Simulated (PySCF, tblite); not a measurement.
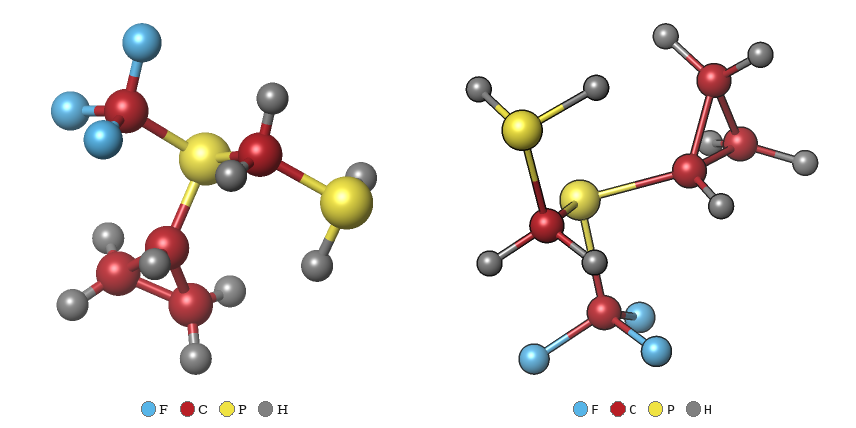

Both panels show the same species.

Computed geometry: GFN2-xTB optimisation. A GFN2-xTB frequency run at this geometry shows a minimum.

Identify the structure.

Formula C5H9F3P2. As SMILES it reads `FC(F)(F)P(CP)C1CC1`. Independent rings (smallest set): 1 of 3 members. Among its groups: C–F bond. This geometry has C1 symmetry. Coordination, clear cases only: 2 C tetrahedral; 2 P trigonal pyramidal.

More results for the same structure follow; atom numbers are the same in all pictures, views and colours differ.

## Electronic properties

A GFN2-xTB frequency run at this geometry shows a minimum. Level of theory: PBE0/pcSseg-1, gas phase (PySCF 2.14.0).

**What is the LUMO energy (Kohn–Sham orbital)?**

0.02 eV.

**Give the HOMO energy (Kohn–Sham orbital) at this level.**

−7.52 eV.

**Estimate the dipole moment.**

2.17 D.

## Bond orders

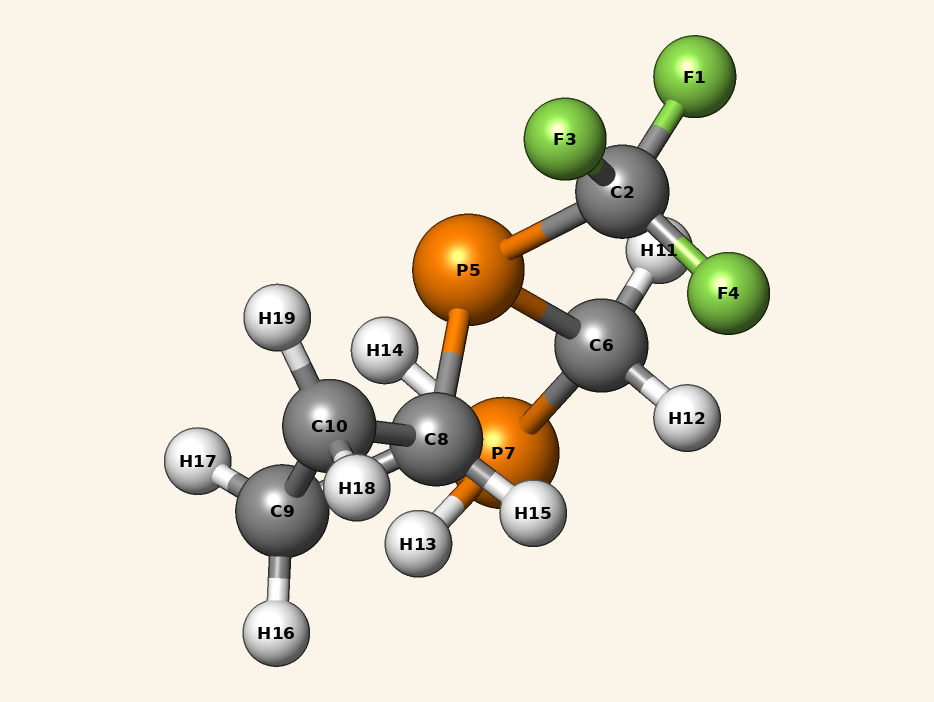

Every bond is drawn as one stick. A GFN2-xTB frequency run at this geometry shows a minimum. Method: PBE0/pcSseg-1 (PySCF 2.14.0).

List the Mayer bond orders of F1–C2, C2–F3, C2–F4, C2–P5, P5–C6, P5–C8, C6–P7, C8–C9, C8–C10, C9–C10 (bonds between heavy atoms, one of each equivalent set).

| bond | Mayer order | length (Å) |
| --- | --- | --- |
| F1–C2 | 0.98 | 1.341 |
| C2–F3 | 0.99 | 1.340 |
| C2–F4 | 0.95 | 1.345 |
| C2–P5 | 0.89 | 1.896 |
| P5–C6 | 0.94 | 1.856 |
| P5–C8 | 0.93 | 1.830 |
| C6–P7 | 0.96 | 1.869 |
| C8–C9 | 0.94 | 1.505 |
| C8–C10 | 0.94 | 1.506 |
| C9–C10 | 0.99 | 1.489 |

## Ring current

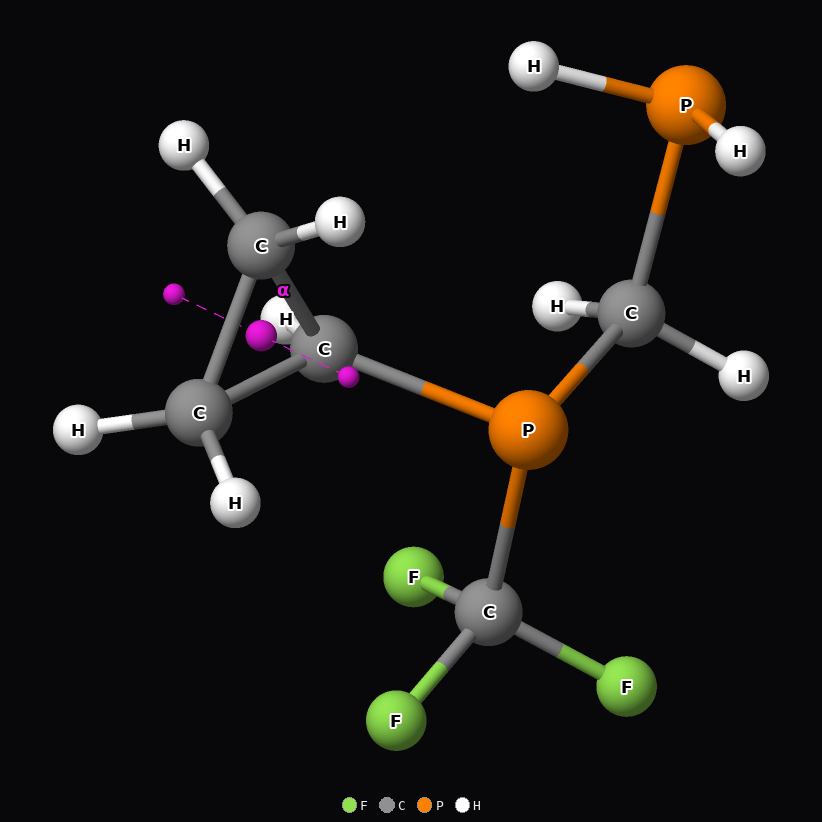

The small points mark where nucleus-independent chemical shifts (NICS) were computed: at the centre of each lettered ring and 1 Å above and below it. A GFN2-xTB frequency run at this geometry shows a minimum. Level of theory: GIAO PBE0/pcSseg-1 NMR shielding, non-relativistic, gas phase (PySCF 2.14.0).

Give NICS(0), NICS(1) and the out-of-plane component NICS(1)zz for each ring (means of the two sides).

```tsv
ring	members	NICS(0)	NICS(1)	NICS(1)zz
α	C3	−44.0	−8.6	−22.8
```

Values in ppm.

## NMR shielding

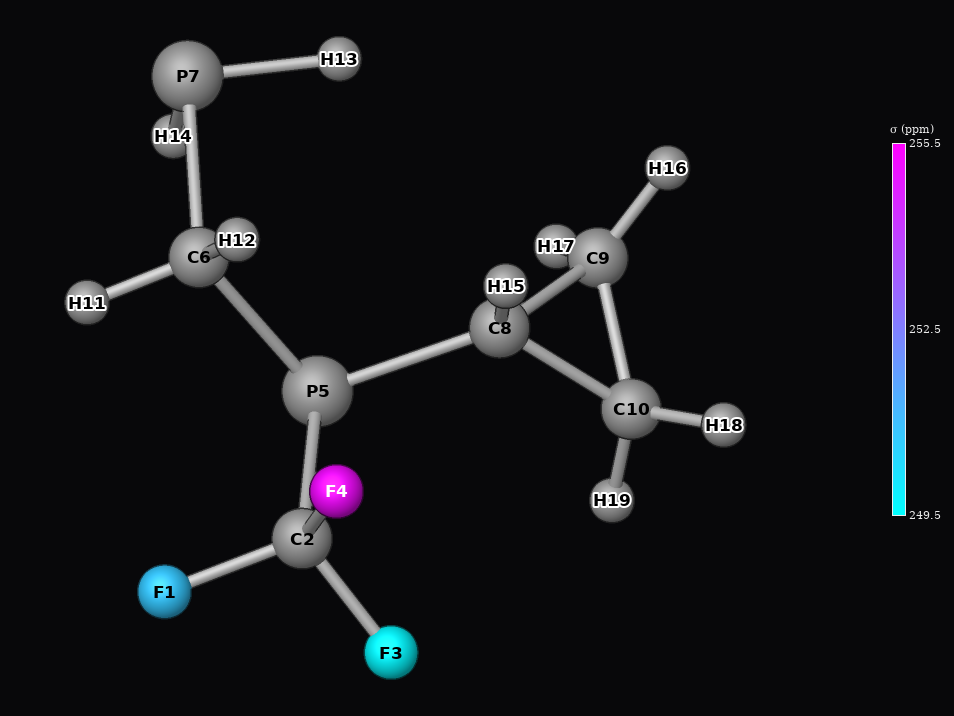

Atoms are coloured by their isotropic NMR shieldings (F only, the others grey). A GFN2-xTB frequency run at this geometry shows a minimum. Level of theory: GIAO PBE0/pcSseg-1 NMR shielding, non-relativistic, gas phase (PySCF 2.14.0).

List the isotropic NMR shieldings of the F atoms.

```
atom  σ (ppm)
  F1    250.8
  F3    249.7
  F4    255.2
```

The geometry is semi-empirical. Around P such bond lengths and angles can be off by a tenth of an ångström or more and by several degrees, and values that hang on the shape move with them.

Cost: one of the runs behind this, the PBE0/pcSseg-1 NMR shielding run (19 atoms in its input), took 41 s (wall time) on one thread (processor not recorded).
